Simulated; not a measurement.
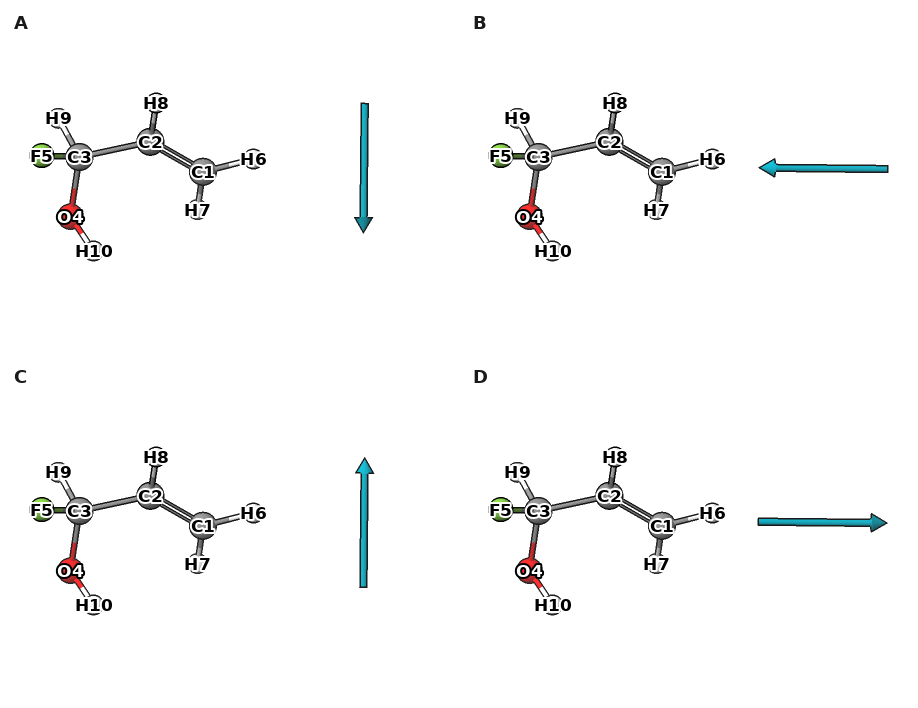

The same molecule four times, each with an arrow. The computed structure is the end point of a PBE0-D4/def2-TZVP optimisation. No frequency run is at hand to confirm it as a minimum. Level of theory: RKS ωB97M-V/def2-TZVPP.

Question: Which arrow points along the dipole moment, from the negative to the positive end?

Answer: D. The dipole moment is 2.10 D; it points from the side of F5 to the side of H6 (the outermost atoms at the two ends).

Cost: the wB97M-V/def2-TZVPP single point behind this (10 atoms in its input) took 7 s of wall time on 4 threads of Arm Neoverse V2. The host was shared, and the program was a development build.
